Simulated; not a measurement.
# Al3AgRu: from a guess to a relaxed structure, part 2 of 2

Aim: relax a trial structure of Al3AgRu and see where it ends.

DFT PBE, scalar-relativistic, plane waves, PAW. Earlier steps stand in the parts before.

## 4. Coarse relaxation, continued

The end of the coarse run is made exact in the group found at a tolerance of 0.06 Å and reduced to its primitive cell.

Contents of input.yaml:

```yaml
crystal:
  lattice:
    - [5.2195870765, 0.0, 0.0]
    - [-2.6097935383, 4.5202950056, 0.0]
    - [0.0, 0.0, 5.0504481236]
  atoms:
    - { symbol: Al, position: [0.5, 0.0, 0.5] }
    - { symbol: Al, position: [0.0, 0.5, 0.5] }
    - { symbol: Al, position: [0.5, 0.5, 0.5] }
    - { symbol: Ag, position: [0.0, 0.0, 0.5] }
    - { symbol: Ru, position: [0.0, 0.0, 0.0] }
basis:
  ecutwfc: 420
kpoints:
  mp_grid: { grid: [6, 6, 4] }
hamiltonian:
  xc: pbe
scf:
  occupations: { method: gaussian, width: 0.1 }
  lower_state_search: "off"
output:
  forces: true
  stress: true
  eigenvalues: true
relax:
  adjacent_minimum: "off"
  f_tol: 0.04
  max_steps: 70
  cell: { stress_tol: 0.4 }
```

The run is started by

```sh
> dft run input.yaml --threads 1 --pin off --max-ram 2560MiB --backend cpu --events-out ev --progress --plain --runs-dir out
```

Log, shortened:

```text
Warning: RAYON_NUM_THREADS=1 ignored (pool sized by the plan → 1); use --threads N
[...]
Pseudopotentials: kind: paw
Pseudopotential: Al, paw, valence charge 3, recommended cutoff 420 eV (normal), Al.paw
Pseudopotential: Ag, paw, valence charge 19, recommended cutoff 420 eV (normal), Ag.paw
Pseudopotential: Ru, paw, valence charge 16, recommended cutoff 420 eV (normal), Ru.paw
Functional definition: PBE
[...]
Crystal: 5 atoms, lattice volume = 119.161 Å³
[...]
  cell:  # Å, volume = 119.1606 Å³
    - [5.219587076549681, 2.886764803729577e-11, 0.0]
    - [-2.6097935382998405, 4.5202950055425415, 0.0]
    - [0.0, 0.0, 5.0504481236]
  atoms:
    - { symbol: Al, position: [0.49999999999999994, 0.0, 0.49999999999999994] }
    - { symbol: Al, position: [0.0, 0.49999999999999994, 0.49999999999999994] }
    - { symbol: Al, position: [0.4999999999999999, 0.49999999999999994, 0.49999999999999994] }
    - { symbol: Ag, position: [0.0, 0.0, 0.49999999999999994] }
    - { symbol: Ru, position: [0.0, 0.0, 0.0] }
```

Wall time 11 s (1 thread of Intel Xeon at 2.60GHz (Ice Lake), shared host); peak memory 0.48 GiB.

Step by step:

```
step  energy from step 1 (eV/cell)  largest force component (eV/Å)  pressure (GPa)  volume (Å³)
   1                        0.0000                          0.0000            0.15       119.16
   2                        0.0000                          0.0000            0.15       119.16
```

Step 1 is the start. Step 2 repeats the geometry before it on a plane-wave basis chosen anew for that cell, so its energy need not be comparable with the rows above.

|  | before | after | change |
| --- | --- | --- | --- |
| a (Å) | 5.220 | 5.220 | 0.0 % |
| b (Å) | 5.220 | 5.220 | 0.0 % |
| c (Å) | 5.050 | 5.050 | 0.0 % |
| volume (Å³/atom) | 23.83 | 23.83 | 0.0 % |
| shortest distance (Å) | 2.525 | 2.525 | 0.0 % |
| space group (0.01 Å) | P6/mmm | P6/mmm | same |

The run keeps the 24 symmetry operations of the start, so it could not have lowered the symmetry.

## 5. Spin check on a coarse mesh

Changes to input.yaml since step 4:

```diff
@@ -10,3 +10,3 @@
     - { symbol: Ag, position: [0.0, 0.0, 0.5] }
-    - { symbol: Ru, position: [0.0, 0.0, 0.0] }
+    - { symbol: Ru, position: [0.0, 0.0, 0.0], spin: 1.0 }
 basis:
@@ -24,6 +24,4 @@
   eigenvalues: true
-relax:
-  adjacent_minimum: "off"
-  f_tol: 0.04
-  max_steps: 70
-  cell: { stress_tol: 0.4 }
+  populations: true
+magnetization:
+  spin_polarized: true
```

The run is started by

```sh
> dft run input.yaml --threads 1 --pin off --max-ram 2560MiB --backend cpu --events-out ev --progress --plain --runs-dir out
```

Log, shortened:

```text
[...]
SCF converged after 22 iterations
an eigenvalue changed by more than its tolerance at an iteration that met the thresholds in force, so the SCF went on 1 time: the last check found none over its tolerance
Magnetization: 2.0572 μB (23.0286 up, 20.9714 down)
Absolute magnetization: 2.6178 μB (∫|ρ↑−ρ↓|, with the PAW one-centre terms)
[...]
       -0.000000       0.634481       0.000000
        0.000000       0.000000       2.703545
  P = ⅓ Tr σ = 1.3242 GPa (13.242 kbar)
--- Band table (eV; the first three rows and the last of 42) ---
[... band rows left out ...]
[...]
--- Löwdin populations: 5 sites ---
  site symbol       q [e]    m [muB]
     0     Al      3.1553    -0.0805
     1     Al      3.1553    -0.0805
     2     Al      3.1553    -0.0805
     3     Ag     18.2771     0.0200
     4     Ru     15.9479     2.2957
  spilling = 0.007026 (of n_electrons = 44.000000)
```

Wall time 14 s (1 thread of Intel Xeon at 2.60GHz (Ice Lake), shared host); peak memory 0.5 GiB.

Per atom:

```
atom  moment in the atom's sphere (μB)  Löwdin electrons
 Al1                             -0.02              3.16
 Al2                             -0.02              3.16
 Al3                             -0.02              3.16
 Ag4                              0.03             18.28
 Ru5                              1.88             15.95
```

The Löwdin counts miss 0.31 of the 44 electrons, which the atomic orbitals do not span, so they are no charges.

The same cell is solved with trial moments on Ru. The largest site moment that stays is 1.88 μB and the cell's total 2.06 μB. The workflow keeps spin only above 0.25 μB on a site, so spin is kept from here on.

## 6. Relaxation on the finer mesh

The end of the coarse run is made exact in the group found at a tolerance of 0.06 Å and reduced to its primitive cell.

Changes to input.yaml since step 5:

```diff
@@ -10,3 +10,3 @@
     - { symbol: Ag, position: [0.0, 0.0, 0.5] }
-    - { symbol: Ru, position: [0.0, 0.0, 0.0], spin: 1.0 }
+    - { symbol: Ru, position: [0.0, 0.0, 0.0], spin: 2.07 }
 basis:
@@ -14,3 +14,3 @@
 kpoints:
-  mp_grid: { grid: [6, 6, 4] }
+  mp_grid: { grid: [12, 12, 8] }
 hamiltonian:
@@ -19,3 +19,2 @@
   occupations: { method: gaussian, width: 0.1 }
-  lower_state_search: "off"
 output:
@@ -27 +26,6 @@
   spin_polarized: true
+relax:
+  adjacent_minimum: "off"
+  f_tol: 0.01
+  max_steps: 80
+  cell: { stress_tol: 0.05 }
```

The run is started by

```sh
> dft run input.yaml --threads 1 --pin off --max-ram 2560MiB --backend cpu --events-out ev --progress --plain --runs-dir out
```

Log:

```text
Warning: RAYON_NUM_THREADS=1 ignored (pool sized by the plan → 1); use --threads N
Engine: dft, x86_64-unknown-linux-gnu
Pseudopotentials: kind: paw
Pseudopotential: Al, paw, valence charge 3, recommended cutoff 420 eV (normal), Al.paw
Pseudopotential: Ag, paw, valence charge 19, recommended cutoff 420 eV (normal), Ag.paw
Pseudopotential: Ru, paw, valence charge 16, recommended cutoff 420 eV (normal), Ru.paw
Functional definition: PBE
  parameter kappa = 0.804
  parameter beta = 0.06672455060314922
  exchange = pbe_x(kappa = kappa, mu = beta*pi^2/3)
  correlation = pbe_c(beta = beta)
Crystal: 5 atoms, lattice volume = 119.161 Å³
Basis set: ecut = 420 eV, 2363 PW (Γ), exchange–correlation on 72×72×72 points (8 copies of the dense FFT grid, shifted against one another)
Bands: 29, of which v1, the nominal top of the filled ones, is band 22 counted from 1 (21 counted from 0)
Symmetry: 24 space group operations
Space group: P6/mmm (ITA 191), of the structure as read, at distance tolerance 4.9e-5 Å
Magnetic group: BNS 191.233 (UNI 1463), of the structure as read, at distance tolerance 4.9e-5 Å
k-points: 95 of 1152
Non-local potential: Al, projectors of the file, l = 0: 2, l = 1: 2, l = 2: 1
Non-local potential: Ag, projectors of the file, l = 0: 3, l = 1: 2, l = 2: 2, l = 3: 1
Non-local potential: Ru, projectors of the file, l = 0: 3, l = 1: 2, l = 2: 2, l = 3: 1
PAW form: soft (Blöchl's): semilocal exchange-correlation on the pseudo side does not see the compensation charge
PAW one-centre angular grid: Al, 110 points (default); XC on 64 Gauss nodes
PAW one-centre angular grid: Ag, 590 points (default); XC on 64 Gauss nodes
PAW one-centre angular grid: Ru, 590 points (default); XC on 64 Gauss nodes
Initial density: superposition of atomic densities (chi_scale 0.1, normalization cell, long waves kept (reshape's long-wave potential 0.01 eV rms))
Starting moments: Σ|m| = 2.07 μB on 1 of 5 sites
Initial wavefunctions: pseudopotential atomic-orbital guess
Functional: x = pbe(κ = 0.804, μ = 0.2195149727645171), c = pbe(β = 0.06672455060314922)
SCF iter   1: F=—  HF=-15077.365955 eV  |F-HF|=—  |Δ(HF+E_count)|=         —  Δρ=3.67e-2 (↑2.59e-2 ↓3.67e-2)  dr2=9.19e0  dr2_m=6.59e-2  M=2.429 μB ∫|m|=2.583 μB  β_m=0.30  ethr=3.10e-3  ⟨swp⟩=7.0  Hψ=25446  notcnv=0
Mixer restart at iter 1: flushing history
preconditioner: auto → Kerker (q_TF=auto, 2.311 Å⁻¹)  [metal: Δε(μ)=0.007 eV  Ē_g=6.191 eV  σ=0.100 eV  W_gap=0.04  n_scr=20 (ndim 8)  ℏωp=18.0 eV  f_vac=0.008  D(μ)=4.80/eV (n_scr^D=28)]
spin=Collinear: Kerker preconditioning applied to the charge; magnetization (m = ρ↑ − ρ↓) channel mixes plain (no charge-response kernel on spin).
SCF iter   2: F=—  HF=-15076.593735 eV  |F-HF|=—  |Δ(HF+E_count)|=   7.72e-1  Δρ=2.27e-2 (↑1.39e-2 ↓2.27e-2)  dr2=3.12e0  dr2_m=5.38e-2  M=2.409 μB ∫|m|=2.610 μB  β_m=0.48  ethr=3.10e-3  ⟨swp⟩=2.3  Hψ=9805  notcnv=0  defer=215
SCF iter   3: F=—  HF=-15076.089506 eV  |F-HF|=—  |Δ(HF+E_count)|=   5.04e-1  Δρ=8.22e-3 (↑8.22e-3 ↓7.08e-3)  dr2=2.93e-1  dr2_m=1.13e-2  M=2.310 μB ∫|m|=2.634 μB  β_m=0.74  ethr=3.10e-3  ⟨swp⟩=2.4  Hψ=8979  notcnv=0  defer=211
SCF iter   4: F=—  HF=-15076.137470 eV  |F-HF|=—  |Δ(HF+E_count)|=         —  Δρ=2.56e-3 (↑2.17e-3 ↓2.56e-3)  dr2=3.06e-2  dr2_m=1.68e-3  M=2.224 μB ∫|m|=2.617 μB  β_m=0.74  ethr=6.65e-4  ⟨swp⟩=2.1  Hψ=11346  notcnv=0  defer=231
Mixer restart at iter 4: flushing history
SCF iter   5: F=—  HF=-15076.134470 eV  |F-HF|=—  |Δ(HF+E_count)|=   3.00e-3  Δρ=2.16e-3 (↑1.03e-3 ↓2.16e-3)  dr2=1.37e-2  dr2_m=1.16e-3  M=2.207 μB ∫|m|=2.599 μB  β_m=0.87  ethr=6.95e-5  ⟨swp⟩=2.3  Hψ=8613  notcnv=0  defer=230
SCF iter   6: F=—  HF=-15076.134051 eV  |F-HF|=—  |Δ(HF+E_count)|=   4.18e-4  Δρ=1.08e-3 (↑8.49e-4 ↓1.08e-3)  dr2=4.75e-3  dr2_m=2.61e-4  M=2.207 μB ∫|m|=2.600 μB  β_m=0.94  ethr=3.12e-5  ⟨swp⟩=2.0  Hψ=7880  notcnv=0  defer=230
SCF iter   7: F=—  HF=-15076.133965 eV  |F-HF|=—  |Δ(HF+E_count)|=   8.62e-5  Δρ=6.66e-4 (↑1.96e-4 ↓6.66e-4)  dr2=1.33e-3  dr2_m=1.23e-4  M=2.211 μB ∫|m|=2.606 μB  β_m=0.97  ethr=1.08e-5  ⟨swp⟩=2.0  Hψ=8823  notcnv=0  defer=230
SCF iter   8: F=—  HF=-15076.134327 eV  |F-HF|=—  |Δ(HF+E_count)|=   3.62e-4  Δρ=3.21e-4 (↑2.26e-4 ↓3.21e-4)  dr2=3.85e-4  dr2_m=1.36e-5  M=2.211 μB ∫|m|=2.605 μB  β_m=0.91  ethr=3.02e-6  ⟨swp⟩=2.2  Hψ=7872  notcnv=0  defer=230
SCF iter   9: F=—  HF=-15076.134366 eV  |F-HF|=—  |Δ(HF+E_count)|=   3.92e-5  Δρ=1.04e-4 (↑7.19e-5 ↓1.04e-4)  dr2=3.76e-5  dr2_m=2.81e-6  M=2.211 μB ∫|m|=2.605 μB  β_m=0.92  ethr=8.75e-7  ⟨swp⟩=2.3  Hψ=9556  notcnv=0  defer=229
SCF iter  10: F=—  HF=-15076.134254 eV  |F-HF|=—  |Δ(HF+E_count)|=   1.12e-4  Δρ=8.93e-5 (↑1.90e-5 ↓8.93e-5)  dr2=2.08e-5  dr2_m=2.22e-6  M=2.209 μB ∫|m|=2.603 μB  β_m=0.96  ethr=8.53e-8  ⟨swp⟩=2.0  Hψ=8926  notcnv=0  defer=229
SCF iter  11: F=—  HF=-15076.134260 eV  |F-HF|=—  |Δ(HF+E_count)|=   5.73e-6  Δρ=3.62e-5 (↑6.59e-6 ↓3.62e-5)  dr2=3.87e-6  dr2_m=3.37e-7  M=2.209 μB ∫|m|=2.603 μB  β_m=0.97  ethr=4.73e-8  ⟨swp⟩=2.0  Hψ=6586  notcnv=0  defer=229
SCF iter  12: F=—  HF=-15076.134261 eV  |F-HF|=—  |Δ(HF+E_count)|=   4.39e-7  Δρ=4.00e-6 (↑1.50e-6 ↓4.00e-6)  dr2=5.54e-8  dr2_m=2.87e-9  M=2.209 μB ∫|m|=2.603 μB  β_m=0.99  ethr=8.80e-9  ⟨swp⟩=2.0  Hψ=6639  notcnv=0  defer=229
SCF iter  13: F=-15076.134261 eV  HF=-15076.134261 eV  |F-HF|=4.39e-9  |Δ(HF+E_count)|=   2.00e-8  Δρ=1.38e-6 (↑5.50e-7 ↓1.38e-6)  dr2=7.26e-9  dr2_m=2.51e-10  M=2.209 μB ∫|m|=2.603 μB  ethr=1.26e-10  ⟨swp⟩=8.4  Hψ=23509  notcnv=0
SCF 1 converged in 13 iterations: F = -15076.134261 eV  dr2 = 7.26e-9
relax step   1: F+E_penalty+E_count = -15076.13426062 eV  Δ(F+E_penalty+E_count) = +0.000e0 eV  max|allowed force component| = 1.098e-30 eV/Å  Δτ_max = 0.0000 Å  P = +1.226 GPa  Ω = 119.161 Å³  (13 SCF iters, dr2 threshold 1.00e-7 eV, accepted)
[... 19 lines left out ...]
relax step   2: F+E_penalty+E_count = -15076.15323324 eV  Δ(F+E_penalty+E_count) = -1.897e-2 eV  max|allowed force component| = 6.607e-31 eV/Å  Δτ_max = 0.0000 Å  P = -0.119 GPa  Ω = 122.304 Å³  energy of the carried Pulay correction = -8.774e-4 eV  (10 SCF iters, dr2 threshold 5.00e-7 eV, accepted)
[... 14 lines left out ...]
relax step   3: F+E_penalty+E_count = -15076.15343574 eV  Δ(F+E_penalty+E_count) = -2.025e-4 eV  max|allowed force component| = 6.574e-32 eV/Å  Δτ_max = 0.0000 Å  P = -0.013 GPa  Ω = 122.049 Å³  energy of the carried Pulay correction = -8.083e-4 eV  (9 SCF iters, dr2 threshold 8.58e-8 eV, accepted)
[... 14 lines left out ...]
relax step   4: F+E_penalty+E_count = -15076.15426251 eV  Δ(F+E_penalty+E_count) = -8.268e-4 eV  max|allowed force component| = 1.249e-31 eV/Å  Δτ_max = 0.0000 Å  P = -0.010 GPa  Ω = 122.049 Å³  stress off target by 1.44e-2 GPa  SCF on the basis re-selected at this cell (its energy is not comparable with the rows above)  (9 SCF iters)
basis re-selected at this cell: Δ(F+E_penalty+E_count) = -8.268e-4 eV, ΔP = +0.003 GPa vs the last step (what re-selecting the basis moved, of the pressure what is left beyond the Pulay correction that the steps carried, after the strain that the cell walked since its last selection, with what the two solves' SCF thresholds leave and, on support functions, any second-order correction that the steps lacked; it is no measure of the basis error at this ecutwfc). This SCF's stress stands 1.44e-2 GPa from its target on what of the cell is left free (relax.cell.stress_tol is 5.00e-2 GPa) and its largest allowed force component is 1.25e-31 eV/Å (relax.f_tol is 1.00e-2 eV/Å): within both
SCF converged after 9 iterations
Magnetization: 2.2656 μB (23.1328 up, 20.8672 down)
Absolute magnetization: 2.6779 μB (∫|ρ↑−ρ↓|, with the PAW one-centre terms)
Spin contamination: 0.1800 ħ² per cell (⟨S²⟩ above its minimum at these occupations)
Per-site moments (μB) at R_I (Å): [(-0.013282357277827585, 1.0785863848950903), (-0.013282357277827561, 1.0785863848950903), (-0.013282357277827646, 1.0785863848950903), (0.029944155269985468, 1.0628603192615567), (1.9963638355720337, 1.0628603192615567)]
Free energy (F): -15076.154263 eV
Harris-Foulkes:  -15076.154263 eV  (|F-HF|=7.28e-12)
Internal energy: -15076.120810 eV  (E = F + TS)
E sigma→0 (E₀):  -15076.137536 eV
Entropy (-TS):   -0.033452 eV (-6.690 meV/atom)
Fermi energy:    6.999659 eV
--- Per-component energies (eV) ---
  E_band       = -731.591472
  E_kinetic    = 1104.450156
  E_local      = -7132.237917  (includes V_loc(G=0)·N_el)
  E_nonlocal   = 457.623997
  E_hartree    = 3017.540900
  E_xc         = -488.732605
  E_vxc        = -552.984587  (∫ρ·V_xc dr)
  E_paw        = -8764.757087  (= ΣΔE_a)
  E_vpaw       = -643.524842  (= ΣTr[D̂ρ^β])
  E_aug_tail   = 0.000128  (compensation charges beyond the density's cutoff)
  E_ewald      = -3270.008383
  E_smearing   = -0.033452  (= −TS)
  E_closure    = -0.000000  (closes the sum)
  Σ components = -15076.154263   (vs F -15076.154263, Δ=0.00e0)
--- Forces (eV/Å), atoms counted from 1 ---
  atom   1  Al     0.00000000     0.00000000     0.00000000
  atom   2  Al     0.00000000    -0.00000000     0.00000000
  atom   3  Al    -0.00000000     0.00000000     0.00000000
  atom   4  Ag    -0.00000000    -0.00000000     0.00000000
  atom   5  Ru    -0.00000000     0.00000000     0.00000000
  max |Σ_I F_I| component: 1.03e-31 eV/Å
--- Stress (GPa, compression-positive) ---
       -0.008361       0.000000       0.000000
       -0.000000      -0.008361       0.000000
        0.000000       0.000000      -0.014430
  P = ⅓ Tr σ = -0.0104 GPa (-0.104 kbar)
--- Band table (eV; the first three rows and the last of 190) ---
  k-point 0 ↑: bands = ["-86.5851", "-65.7122", "-50.0869", "-50.0869", "-49.9298", "-35.8818", "-35.7473", "-35.7473", "-2.2396", "0.3490", "0.3490", "0.4197", "0.9150", "0.9150", "3.8841", "4.8900", "4.8900", "5.1498", "5.2321", "5.2909", "5.2909", "5.5855", "5.5855", "6.5037", "7.2825", "7.2825", "10.2546", "11.4999", "11.4999"]
[... 3 lines left out ...]
--- Relaxed structure (3 steps of the walk, 3 accepted, 1 SCFs on fresh bases) ---
  F+E_penalty+E_count = -15076.15426251 eV   max|allowed force component| = 1.249e-31 eV/Å   (the final SCF, on the basis selected at the relaxed cell)
  cell:  # Å, volume = 122.0492 Å³
    - [5.229509744945892, 2.8922526726864826e-11, 0.0]
    - [-2.6147548724979934, 4.528888288446962, 0.0]
    - [0.0, 0.0, 5.153262153995426]
  atoms:
    - { symbol: Al, position: [0.5, -4.0389678347315804e-28, 0.5] }
    - { symbol: Al, position: [0.0, 0.5, 0.5] }
    - { symbol: Al, position: [0.5, 0.5, 0.5] }
    - { symbol: Ag, position: [2.458256014054449e-35, 2.0665159603542976e-35, 0.5] }
    - { symbol: Ru, position: [1.673219493940413e-36, -5.547693853449133e-37, 0.0] }
--- Löwdin populations: 5 sites ---
  site symbol       q [e]    m [muB]
     0     Al      3.1698    -0.0569
     1     Al      3.1698    -0.0569
     2     Al      3.1698    -0.0569
     3     Ag     18.2765     0.0215
     4     Ru     15.8979     2.4160
  spilling = 0.007185 (of n_electrons = 44.000000)
```

It took 2.5 min on 1 thread of Intel Xeon at 2.60GHz (Ice Lake), shared host; peak memory 0.82 GiB.

Relaxation path:

| step | E - E(step 1) (eV/cell) | largest force component (eV/Å) | pressure (GPa) | volume (Å³) |
| --- | --- | --- | --- | --- |
| 1 | 0.0000 | 0.0000 | 1.23 | 119.16 |
| 2 | -0.0190 | 0.0000 | -0.12 | 122.30 |
| 3 | -0.0192 | 0.0000 | -0.01 | 122.05 |
| 4 | -0.0200 | 0.0000 | -0.01 | 122.05 |

Step 1 is the start. Step 4 repeats the geometry before it on a plane-wave basis chosen anew for that cell, so its energy need not be comparable with the rows above.

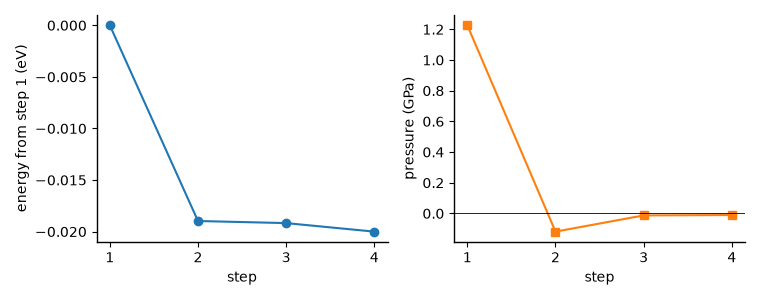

Energy and pressure along the relaxation.

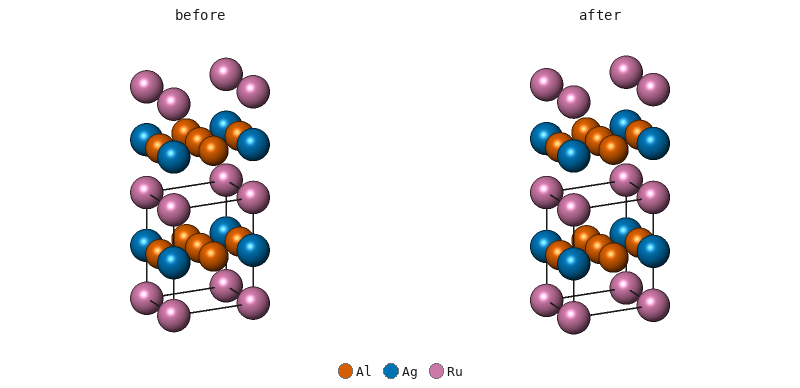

Before and after, at one scale.

|  | before | after | change |
| --- | --- | --- | --- |
| a (Å) | 5.220 | 5.230 | +0.2 % |
| b (Å) | 5.220 | 5.230 | +0.2 % |
| c (Å) | 5.050 | 5.153 | +2.0 % |
| volume (Å³/atom) | 23.83 | 24.41 | +2.4 % |
| shortest distance (Å) | 2.525 | 2.577 | +2.0 % |
| space group (0.01 Å) | P6/mmm | P6/mmm | same |

The run keeps the 24 symmetry operations of the start, so it could not have lowered the symmetry.

Per atom:

| atom | moment in the atom's sphere (μB) | Löwdin electrons |
| --- | --- | --- |
| Al1 | -0.01 | 3.17 |
| Al2 | -0.01 | 3.17 |
| Al3 | -0.01 | 3.17 |
| Ag4 | 0.03 | 18.28 |
| Ru5 | 2.00 | 15.90 |

The Löwdin counts miss 0.32 of the 44 electrons, which the atomic orbitals do not span, so they are no charges.

## 7. Summary of results

This closing draws on all 2 parts. Changes of volume or cell count from the first structure of part 1.

| quantity | value |
| --- | --- |
| symmetry at the end (tolerance 0.05 Å) | space group P6/mmm (No. 191) |
| conventional cell | a = 5.230 Å, b = 5.230 Å, c = 5.153 Å, α = 90.00°, β = 90.00°, γ = 120.00° |
| volume | 24.41 Å³/atom |
| energy over the elements | +1.12 eV/atom |
| gap on the mesh | none (metal) |
| total moment | 2.27 μB/cell |

What this shows: The space group P6/mmm (No. 191) is kept, and the volume per atom shrinks by 18.3 % from the first guess. With a positive formation energy it can't be a ground state. No finished test with a distortion of lower symmetry is shown, so the end may be a saddle point. Other magnetic orders were not searched.
